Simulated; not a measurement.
**Molecular dynamics of TaNH$_{3}$Cl$_{5}$ (part 1 of 5)**

TaNH$_{3}$Cl$_{5}$, computed with RKS PBE/def2-SVP.

It belongs to a series of runs on one base structure; here: dynamics from the highest image of the converged band.

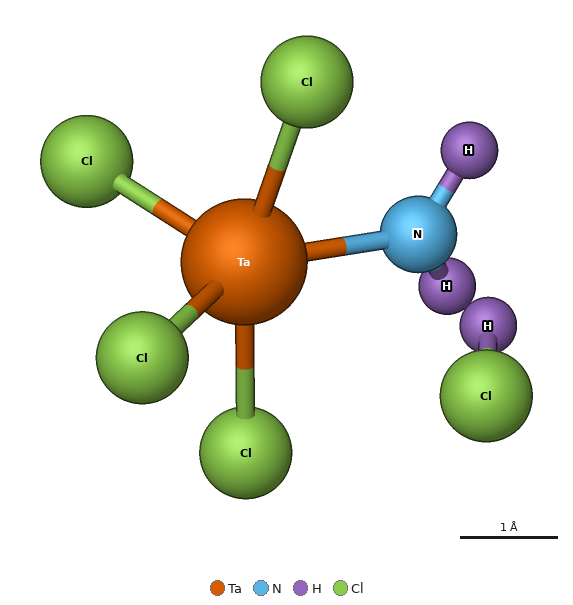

Figure 1. The input geometry (ball-and-stick view, seen at a tilt). Sticks mark near contacts. Bond lengths as drawn: Cl–H 1.36 Å, Cl–Ta 2.29 to 2.34 Å, H–N 1.03 Å and N–Ta 2.05 Å.

## Input
```yaml
crystal:
  periodic: [false, false, false]
  atoms:
    - { symbol: Ta, position_ang: [0.048824, -0.001773, 0.091331] }
    - { symbol: "N", position_ang: [2.091427, 0.11755, 0.203311] }
    - { symbol: H, position_ang: [2.579178, 0.474057, 1.033464] }
    - { symbol: H, position_ang: [2.691159, 0.155123, -0.629154] }
    - { symbol: Cl, position_ang: [0.193952, 0.272234, 2.41343] }
    - { symbol: Cl, position_ang: [0.494763, -0.596543, -2.130311] }
    - { symbol: Cl, position_ang: [-0.819899, 2.063188, -0.360704] }
    - { symbol: Cl, position_ang: [-1.765101, -1.45141, 0.247713] }
    - { symbol: Cl, position_ang: [1.542001, -2.82424, 0.733802] }
    - { symbol: H, position_ang: [2.112498, -1.608586, 0.536616] }
basis:
  gaussian: { orbitals: def2-SVP }
hamiltonian:
  xc: pbe
md:
  timestep: 0.5
  n_steps: 200
  ensemble: nve
  temperature: 300.0
  initial_velocities: maxwell_boltzmann
  seed: 5420
```

Machine: 4 threads of Arm Neoverse V2, 24 GiB of memory available, shared host.

Launch command:
```bash
dft run input.yaml --threads 4 --pin off --max-ram 5120MiB --backend cpu --events-out ev --progress --plain --runs-dir out
```

## Log
```
Engine: dft, aarch64-unknown-linux-gnu
Functional definition: PBE
  parameter kappa = 0.804
  parameter beta = 0.06672455060314922
  exchange = pbe_x(kappa = kappa, mu = beta*pi^2/3)
  correlation = pbe_c(beta = beta)
1625 factors; their error is unknown
mean field evaluation 1: about -65655.9221 eV, gradient 6.5e1 eV
mean field evaluation 2: about -65550.7083 eV, gradient 1.8e2 eV
mean field evaluation 4: about -65660.0048 eV, gradient 4.4e1 eV
mean field evaluation 8: about -65664.7426 eV, gradient 3.0e-1 eV
mean field evaluation 16: about -65664.6509 eV, gradient 1.8e-3 eV
mean field -65664.65089757 eV, -2413.1314113866 hartree, gradient 3.4e-5 eV, S^2 0.000000; 0 other end points of the search recorded, 0 dependent functions left out
the calculation of the forces begins
reference -65664.65096204 eV, -2413.1314137560 hartree; 54, 54 occupied and 97, 97 virtual orbitals, 1625 factors
md step     0: t =     0.00 fs  T =   300.0 K  F+E_penalty+E_count = -65664.65089757 eV  E_kin = 0.310224 eV  conserved = -65664.34067357 eV  (32 SCF iters)
these checks for a lower state are left out or cut short: starts, cluster_reference, orbital_swaps, neighbouring_geometries, increment
1625 factors; their error is unknown
mean field -65664.64898957 eV, -2413.1313412690 hartree, gradient 1.4e-5 eV, S^2 0.000000; 0 other end points of the search recorded, 0 dependent functions left out
the calculation of the forces begins
reference -65664.64905405 eV, -2413.1313436385 hartree; 54, 54 occupied and 97, 97 virtual orbitals, 1625 factors
md step     1: t =     0.50 fs  T =   298.2 K  F+E_penalty+E_count = -65664.64898957 eV  E_kin = 0.308332 eV  conserved = -65664.34065748 eV  (33 SCF iters)
[... from here on the SCF iterations and repeated set-up lines of each step are left out, up to the last step ...]
md step     2: t =     1.00 fs  T =   292.3 K  F+E_penalty+E_count = -65664.64287978 eV  E_kin = 0.302289 eV  conserved = -65664.34059079 eV  (33 SCF iters)
md step     3: t =     1.50 fs  T =   283.5 K  F+E_penalty+E_count = -65664.63364366 eV  E_kin = 0.293147 eV  conserved = -65664.34049687 eV  (33 SCF iters)
md step     4: t =     2.00 fs  T =   273.1 K  F+E_penalty+E_count = -65664.62277691 eV  E_kin = 0.282370 eV  conserved = -65664.34040641 eV  (34 SCF iters)
md step     5: t =     2.50 fs  T =   262.4 K  F+E_penalty+E_count = -65664.61171899 eV  E_kin = 0.271374 eV  conserved = -65664.34034458 eV  (34 SCF iters)
md step     6: t =     3.00 fs  T =   252.5 K  F+E_penalty+E_count = -65664.60145064 eV  E_kin = 0.261127 eV  conserved = -65664.34032403 eV  (34 SCF iters)
md step     7: t =     3.50 fs  T =   243.7 K  F+E_penalty+E_count = -65664.59230015 eV  E_kin = 0.251960 eV  conserved = -65664.34034047 eV  (33 SCF iters)
md step     8: t =     4.00 fs  T =   235.6 K  F+E_penalty+E_count = -65664.58401199 eV  E_kin = 0.243636 eV  conserved = -65664.34037588 eV  (33 SCF iters)
md step     9: t =     4.50 fs  T =   227.9 K  F+E_penalty+E_count = -65664.57602946 eV  E_kin = 0.235623 eV  conserved = -65664.34040652 eV  (33 SCF iters)
md step    10: t =     5.00 fs  T =   220.0 K  F+E_penalty+E_count = -65664.56787584 eV  E_kin = 0.227465 eV  conserved = -65664.34041061 eV  (33 SCF iters)
md step    11: t =     5.50 fs  T =   211.9 K  F+E_penalty+E_count = -65664.55949684 eV  E_kin = 0.219120 eV  conserved = -65664.34037727 eV  (33 SCF iters)
md step    12: t =     6.00 fs  T =   204.2 K  F+E_penalty+E_count = -65664.55142659 eV  E_kin = 0.211114 eV  conserved = -65664.34031274 eV  (34 SCF iters)
md step    13: t =     6.50 fs  T =   197.7 K  F+E_penalty+E_count = -65664.54468210 eV  E_kin = 0.204441 eV  conserved = -65664.34024095 eV  (33 SCF iters)
md step    14: t =     7.00 fs  T =   193.6 K  F+E_penalty+E_count = -65664.54038359 eV  E_kin = 0.200188 eV  conserved = -65664.34019566 eV  (34 SCF iters)
md step    15: t =     7.50 fs  T =   192.5 K  F+E_penalty+E_count = -65664.53923322 eV  E_kin = 0.199030 eV  conserved = -65664.34020304 eV  (33 SCF iters)
md step    16: t =     8.00 fs  T =   194.2 K  F+E_penalty+E_count = -65664.54110487 eV  E_kin = 0.200837 eV  conserved = -65664.34026798 eV  (33 SCF iters)
md step    17: t =     8.50 fs  T =   197.9 K  F+E_penalty+E_count = -65664.54497503 eV  E_kin = 0.204607 eV  conserved = -65664.34036840 eV  (33 SCF iters)
md step    18: t =     9.00 fs  T =   201.9 K  F+E_penalty+E_count = -65664.54926306 eV  E_kin = 0.208797 eV  conserved = -65664.34046651 eV  (33 SCF iters)
md step    19: t =     9.50 fs  T =   204.9 K  F+E_penalty+E_count = -65664.55241109 eV  E_kin = 0.211882 eV  conserved = -65664.34052887 eV  (33 SCF iters)
md step    20: t =    10.00 fs  T =   205.8 K  F+E_penalty+E_count = -65664.55340528 eV  E_kin = 0.212864 eV  conserved = -65664.34054147 eV  (33 SCF iters)
md step    21: t =    10.50 fs  T =   204.5 K  F+E_penalty+E_count = -65664.55200131 eV  E_kin = 0.211487 eV  conserved = -65664.34051385 eV  (34 SCF iters)
md step    22: t =    11.00 fs  T =   201.3 K  F+E_penalty+E_count = -65664.54859582 eV  E_kin = 0.208126 eV  conserved = -65664.34046947 eV  (33 SCF iters)
md step    23: t =    11.50 fs  T =   196.7 K  F+E_penalty+E_count = -65664.54387088 eV  E_kin = 0.203438 eV  conserved = -65664.34043276 eV  (33 SCF iters)
md step    24: t =    12.00 fs  T =   191.5 K  F+E_penalty+E_count = -65664.53841244 eV  E_kin = 0.197994 eV  conserved = -65664.34041794 eV  (34 SCF iters)
md step    25: t =    12.50 fs  T =   185.7 K  F+E_penalty+E_count = -65664.53247317 eV  E_kin = 0.192046 eV  conserved = -65664.34042759 eV  (33 SCF iters)
md step    26: t =    13.00 fs  T =   179.4 K  F+E_penalty+E_count = -65664.52593674 eV  E_kin = 0.185486 eV  conserved = -65664.34045115 eV  (33 SCF iters)
md step    27: t =    13.50 fs  T =   172.1 K  F+E_penalty+E_count = -65664.51846446 eV  E_kin = 0.177991 eV  conserved = -65664.34047369 eV  (33 SCF iters)
md step    28: t =    14.00 fs  T =   163.7 K  F+E_penalty+E_count = -65664.50972921 eV  E_kin = 0.169249 eV  conserved = -65664.34048006 eV  (33 SCF iters)
md step    29: t =    14.50 fs  T =   153.9 K  F+E_penalty+E_count = -65664.49965469 eV  E_kin = 0.159195 eV  conserved = -65664.34045963 eV  (33 SCF iters)
md step    30: t =    15.00 fs  T =   143.3 K  F+E_penalty+E_count = -65664.48858485 eV  E_kin = 0.148175 eV  conserved = -65664.34040954 eV  (33 SCF iters)
md step    31: t =    15.50 fs  T =   132.5 K  F+E_penalty+E_count = -65664.47732549 eV  E_kin = 0.136988 eV  conserved = -65664.34033769 eV  (34 SCF iters)
md step    32: t =    16.00 fs  T =   122.6 K  F+E_penalty+E_count = -65664.46701599 eV  E_kin = 0.126753 eV  conserved = -65664.34026253 eV  (34 SCF iters)
md step    33: t =    16.50 fs  T =   114.7 K  F+E_penalty+E_count = -65664.45883746 eV  E_kin = 0.118629 eV  conserved = -65664.34020819 eV  (34 SCF iters)
md step    34: t =    17.00 fs  T =   109.7 K  F+E_penalty+E_count = -65664.45364092 eV  E_kin = 0.113447 eV  conserved = -65664.34019369 eV  (35 SCF iters)
md step    35: t =    17.50 fs  T =   107.8 K  F+E_penalty+E_count = -65664.45165470 eV  E_kin = 0.111431 eV  conserved = -65664.34022337 eV  (33 SCF iters)
md step    36: t =    18.00 fs  T =   108.4 K  F+E_penalty+E_count = -65664.45242341 eV  E_kin = 0.112141 eV  conserved = -65664.34028259 eV  (33 SCF iters)
md step    37: t =    18.50 fs  T =   110.9 K  F+E_penalty+E_count = -65664.45503056 eV  E_kin = 0.114685 eV  conserved = -65664.34034538 eV  (34 SCF iters)
md step    38: t =    19.00 fs  T =   114.2 K  F+E_penalty+E_count = -65664.45849727 eV  E_kin = 0.118109 eV  conserved = -65664.34038788 eV  (34 SCF iters)
md step    39: t =    19.50 fs  T =   117.7 K  F+E_penalty+E_count = -65664.46215315 eV  E_kin = 0.121754 eV  conserved = -65664.34039943 eV  (32 SCF iters)
md step    40: t =    20.00 fs  T =   121.3 K  F+E_penalty+E_count = -65664.46580172 eV  E_kin = 0.125415 eV  conserved = -65664.34038669 eV  (35 SCF iters)
md step    41: t =    20.50 fs  T =   125.0 K  F+E_penalty+E_count = -65664.46962256 eV  E_kin = 0.129255 eV  conserved = -65664.34036762 eV  (33 SCF iters)
md step    42: t =    21.00 fs  T =   129.1 K  F+E_penalty+E_count = -65664.47389506 eV  E_kin = 0.133533 eV  conserved = -65664.34036165 eV  (33 SCF iters)
md step    43: t =    21.50 fs  T =   133.8 K  F+E_penalty+E_count = -65664.47870016 eV  E_kin = 0.138320 eV  conserved = -65664.34038006 eV  (33 SCF iters)
md step    44: t =    22.00 fs  T =   138.6 K  F+E_penalty+E_count = -65664.48374351 eV  E_kin = 0.143321 eV  conserved = -65664.34042220 eV  (33 SCF iters)
md step    45: t =    22.50 fs  T =   143.0 K  F+E_penalty+E_count = -65664.48836231 eV  E_kin = 0.147885 eV  conserved = -65664.34047725 eV  (34 SCF iters)
md step    46: t =    23.00 fs  T =   146.2 K  F+E_penalty+E_count = -65664.49169240 eV  E_kin = 0.151163 eV  conserved = -65664.34052916 eV  (33 SCF iters)
md step    47: t =    23.50 fs  T =   147.3 K  F+E_penalty+E_count = -65664.49292172 eV  E_kin = 0.152360 eV  conserved = -65664.34056163 eV  (33 SCF iters)
md step    48: t =    24.00 fs  T =   146.0 K  F+E_penalty+E_count = -65664.49154770 eV  E_kin = 0.150985 eV  conserved = -65664.34056256 eV  (33 SCF iters)
md step    49: t =    24.50 fs  T =   142.2 K  F+E_penalty+E_count = -65664.48756570 eV  E_kin = 0.147037 eV  conserved = -65664.34052844 eV  (33 SCF iters)
md step    50: t =    25.00 fs  T =   136.4 K  F+E_penalty+E_count = -65664.48152234 eV  E_kin = 0.141056 eV  conserved = -65664.34046651 eV  (33 SCF iters)
md step    51: t =    25.50 fs  T =   129.6 K  F+E_penalty+E_count = -65664.47439057 eV  E_kin = 0.133994 eV  conserved = -65664.34039620 eV  (33 SCF iters)
md step    52: t =    26.00 fs  T =   122.7 K  F+E_penalty+E_count = -65664.46726642 eV  E_kin = 0.126924 eV  conserved = -65664.34034225 eV  (33 SCF iters)
md step    53: t =    26.50 fs  T =   116.7 K  F+E_penalty+E_count = -65664.46098762 eV  E_kin = 0.120665 eV  conserved = -65664.34032289 eV  (33 SCF iters)
md step    54: t =    27.00 fs  T =   111.7 K  F+E_penalty+E_count = -65664.45585473 eV  E_kin = 0.115516 eV  conserved = -65664.34033909 eV  (32 SCF iters)
md step    55: t =    27.50 fs  T =   107.6 K  F+E_penalty+E_count = -65664.45162512 eV  E_kin = 0.111254 eV  conserved = -65664.34037094 eV  (33 SCF iters)
md step    56: t =    28.00 fs  T =   103.9 K  F+E_penalty+E_count = -65664.44781996 eV  E_kin = 0.107432 eV  conserved = -65664.34038793 eV  (32 SCF iters)
md step    57: t =    28.50 fs  T =   100.4 K  F+E_penalty+E_count = -65664.44418659 eV  E_kin = 0.103819 eV  conserved = -65664.34036768 eV  (32 SCF iters)
md step    58: t =    29.00 fs  T =    97.4 K  F+E_penalty+E_count = -65664.44104092 eV  E_kin = 0.100731 eV  conserved = -65664.34030972 eV  (32 SCF iters)
md step    59: t =    29.50 fs  T =    95.8 K  F+E_penalty+E_count = -65664.43927303 eV  E_kin = 0.099036 eV  conserved = -65664.34023739 eV  (34 SCF iters)
md step    60: t =    30.00 fs  T =    96.5 K  F+E_penalty+E_count = -65664.43999102 eV  E_kin = 0.099805 eV  conserved = -65664.34018567 eV  (32 SCF iters)
md step    61: t =    30.50 fs  T =   100.4 K  F+E_penalty+E_count = -65664.44398968 eV  E_kin = 0.103808 eV  conserved = -65664.34018189 eV  (32 SCF iters)
md step    62: t =    31.00 fs  T =   107.4 K  F+E_penalty+E_count = -65664.45132842 eV  E_kin = 0.111096 eV  conserved = -65664.34023230 eV  (32 SCF iters)
md step    63: t =    31.50 fs  T =   116.9 K  F+E_penalty+E_count = -65664.46122558 eV  E_kin = 0.120904 eV  conserved = -65664.34032117 eV  (32 SCF iters)
md step    64: t =    32.00 fs  T =   127.5 K  F+E_penalty+E_count = -65664.47229379 eV  E_kin = 0.131874 eV  conserved = -65664.34042008 eV  (32 SCF iters)
md step    65: t =    32.50 fs  T =   137.8 K  F+E_penalty+E_count = -65664.48297754 eV  E_kin = 0.142477 eV  conserved = -65664.34050104 eV  (33 SCF iters)
md step    66: t =    33.00 fs  T =   146.5 K  F+E_penalty+E_count = -65664.49199387 eV  E_kin = 0.151449 eV  conserved = -65664.34054512 eV  (33 SCF iters)
md step    67: t =    33.50 fs  T =   152.9 K  F+E_penalty+E_count = -65664.49862821 eV  E_kin = 0.158080 eV  conserved = -65664.34054793 eV  (32 SCF iters)
md step    68: t =    34.00 fs  T =   156.9 K  F+E_penalty+E_count = -65664.50281434 eV  E_kin = 0.162296 eV  conserved = -65664.34051809 eV  (32 SCF iters)
md step    69: t =    34.50 fs  T =   159.1 K  F+E_penalty+E_count = -65664.50500650 eV  E_kin = 0.164534 eV  conserved = -65664.34047277 eV  (32 SCF iters)
md step    70: t =    35.00 fs  T =   160.0 K  F+E_penalty+E_count = -65664.50590064 eV  E_kin = 0.165467 eV  conserved = -65664.34043395 eV  (33 SCF iters)
md step    71: t =    35.50 fs  T =   160.2 K  F+E_penalty+E_count = -65664.50609416 eV  E_kin = 0.165675 eV  conserved = -65664.34041913 eV  (32 SCF iters)
md step    72: t =    36.00 fs  T =   159.9 K  F+E_penalty+E_count = -65664.50581673 eV  E_kin = 0.165383 eV  conserved = -65664.34043341 eV  (33 SCF iters)
md step    73: t =    36.50 fs  T =   159.0 K  F+E_penalty+E_count = -65664.50485373 eV  E_kin = 0.164388 eV  conserved = -65664.34046609 eV  (32 SCF iters)
md step    74: t =    37.00 fs  T =   156.9 K  F+E_penalty+E_count = -65664.50271317 eV  E_kin = 0.162218 eV  conserved = -65664.34049478 eV  (32 SCF iters)
md step    75: t =    37.50 fs  T =   153.3 K  F+E_penalty+E_count = -65664.49896995 eV  E_kin = 0.158473 eV  conserved = -65664.34049653 eV  (32 SCF iters)
md step    76: t =    38.00 fs  T =   148.1 K  F+E_penalty+E_count = -65664.49361826 eV  E_kin = 0.153159 eV  conserved = -65664.34045944 eV  (32 SCF iters)
md step    77: t =    38.50 fs  T =   142.0 K  F+E_penalty+E_count = -65664.48724855 eV  E_kin = 0.146858 eV  conserved = -65664.34039039 eV  (32 SCF iters)
md step    78: t =    39.00 fs  T =   136.0 K  F+E_penalty+E_count = -65664.48094289 eV  E_kin = 0.140631 eV  conserved = -65664.34031175 eV  (32 SCF iters)
md step    79: t =    39.50 fs  T =   131.2 K  F+E_penalty+E_count = -65664.47593004 eV  E_kin = 0.135679 eV  conserved = -65664.34025063 eV  (32 SCF iters)
md step    80: t =    40.00 fs  T =   128.6 K  F+E_penalty+E_count = -65664.47316501 eV  E_kin = 0.132938 eV  conserved = -65664.34022709 eV  (32 SCF iters)
md step    81: t =    40.50 fs  T =   128.4 K  F+E_penalty+E_count = -65664.47302751 eV  E_kin = 0.132785 eV  conserved = -65664.34024294 eV  (32 SCF iters)
md step    82: t =    41.00 fs  T =   130.5 K  F+E_penalty+E_count = -65664.47527776 eV  E_kin = 0.134992 eV  conserved = -65664.34028591 eV  (32 SCF iters)
md step    83: t =    41.50 fs  T =   134.3 K  F+E_penalty+E_count = -65664.47924957 eV  E_kin = 0.138914 eV  conserved = -65664.34033513 eV  (32 SCF iters)
md step    84: t =    42.00 fs  T =   139.1 K  F+E_penalty+E_count = -65664.48417145 eV  E_kin = 0.143800 eV  conserved = -65664.34037194 eV  (33 SCF iters)
md step    85: t =    42.50 fs  T =   144.2 K  F+E_penalty+E_count = -65664.48946073 eV  E_kin = 0.149074 eV  conserved = -65664.34038624 eV  (33 SCF iters)
md step    86: t =    43.00 fs  T =   149.4 K  F+E_penalty+E_count = -65664.49488580 eV  E_kin = 0.154507 eV  conserved = -65664.34037875 eV  (33 SCF iters)
md step    87: t =    43.50 fs  T =   154.9 K  F+E_penalty+E_count = -65664.50055727 eV  E_kin = 0.160198 eV  conserved = -65664.34035977 eV  (32 SCF iters)
md step    88: t =    44.00 fs  T =   160.9 K  F+E_penalty+E_count = -65664.50676469 eV  E_kin = 0.166419 eV  conserved = -65664.34034578 eV  (32 SCF iters)
md step    89: t =    44.50 fs  T =   167.6 K  F+E_penalty+E_count = -65664.51371377 eV  E_kin = 0.173360 eV  conserved = -65664.34035427 eV  (32 SCF iters)
md step    90: t =    45.00 fs  T =   174.9 K  F+E_penalty+E_count = -65664.52125207 eV  E_kin = 0.180856 eV  conserved = -65664.34039639 eV  (32 SCF iters)
md step    91: t =    45.50 fs  T =   182.0 K  F+E_penalty+E_count = -65664.52869884 eV  E_kin = 0.188229 eV  conserved = -65664.34047002 eV  (33 SCF iters)
md step    92: t =    46.00 fs  T =   187.9 K  F+E_penalty+E_count = -65664.53488504 eV  E_kin = 0.194328 eV  conserved = -65664.34055700 eV  (34 SCF iters)
md step    93: t =    46.50 fs  T =   191.3 K  F+E_penalty+E_count = -65664.53844086 eV  E_kin = 0.197813 eV  conserved = -65664.34062830 eV  (33 SCF iters)
md step    94: t =    47.00 fs  T =   191.1 K  F+E_penalty+E_count = -65664.53825134 eV  E_kin = 0.197596 eV  conserved = -65664.34065486 eV  (33 SCF iters)
md step    95: t =    47.50 fs  T =   186.9 K  F+E_penalty+E_count = -65664.53390333 eV  E_kin = 0.193282 eV  conserved = -65664.34062179 eV  (33 SCF iters)
md step    96: t =    48.00 fs  T =   179.3 K  F+E_penalty+E_count = -65664.52591654 eV  E_kin = 0.185381 eV  conserved = -65664.34053593 eV  (33 SCF iters)
md step    97: t =    48.50 fs  T =   169.4 K  F+E_penalty+E_count = -65664.51563345 eV  E_kin = 0.175209 eV  conserved = -65664.34042483 eV  (33 SCF iters)
md step    98: t =    49.00 fs  T =   159.0 K  F+E_penalty+E_count = -65664.50478905 eV  E_kin = 0.164463 eV  conserved = -65664.34032563 eV  (33 SCF iters)
md step    99: t =    49.50 fs  T =   149.6 K  F+E_penalty+E_count = -65664.49493651 eV  E_kin = 0.154668 eV  conserved = -65664.34026820 eV  (34 SCF iters)
md step   100: t =    50.00 fs  T =   141.9 K  F+E_penalty+E_count = -65664.48698355 eV  E_kin = 0.146721 eV  conserved = -65664.34026241 eV  (33 SCF iters)
md step   101: t =    50.50 fs  T =   136.1 K  F+E_penalty+E_count = -65664.48103657 eV  E_kin = 0.140741 eV  conserved = -65664.34029545 eV  (34 SCF iters)
md step   102: t =    51.00 fs  T =   131.8 K  F+E_penalty+E_count = -65664.47659230 eV  E_kin = 0.136252 eV  conserved = -65664.34034073 eV  (33 SCF iters)
md step   103: t =    51.50 fs  T =   128.2 K  F+E_penalty+E_count = -65664.47294862 eV  E_kin = 0.132578 eV  conserved = -65664.34037101 eV  (33 SCF iters)
md step   104: t =    52.00 fs  T =   125.0 K  F+E_penalty+E_count = -65664.46962942 eV  E_kin = 0.129259 eV  conserved = -65664.34036996 eV  (33 SCF iters)
md step   105: t =    52.50 fs  T =   122.1 K  F+E_penalty+E_count = -65664.46664400 eV  E_kin = 0.126307 eV  conserved = -65664.34033746 eV  (33 SCF iters)
md step   106: t =    53.00 fs  T =   120.1 K  F+E_penalty+E_count = -65664.46449122 eV  E_kin = 0.124202 eV  conserved = -65664.34028896 eV  (33 SCF iters)
md step   107: t =    53.50 fs  T =   119.6 K  F+E_penalty+E_count = -65664.46391746 eV  E_kin = 0.123668 eV  conserved = -65664.34024964 eV  (34 SCF iters)
md step   108: t =    54.00 fs  T =   121.2 K  F+E_penalty+E_count = -65664.46552504 eV  E_kin = 0.125281 eV  conserved = -65664.34024375 eV  (33 SCF iters)
md step   109: t =    54.50 fs  T =   124.9 K  F+E_penalty+E_count = -65664.46939522 eV  E_kin = 0.129112 eV  conserved = -65664.34028338 eV  (33 SCF iters)
md step   110: t =    55.00 fs  T =   130.1 K  F+E_penalty+E_count = -65664.47490295 eV  E_kin = 0.134542 eV  conserved = -65664.34036117 eV  (34 SCF iters)
md step   111: t =    55.50 fs  T =   135.8 K  F+E_penalty+E_count = -65664.48083430 eV  E_kin = 0.140383 eV  conserved = -65664.34045175 eV  (34 SCF iters)
```

Time and hardware: the PBE/def2-SVP dynamics run behind this (10 atoms in its input) needed 7.4 min of wall time on 4 threads of Arm Neoverse V2. The machine was shared, so the time is rough. The program was a development build.
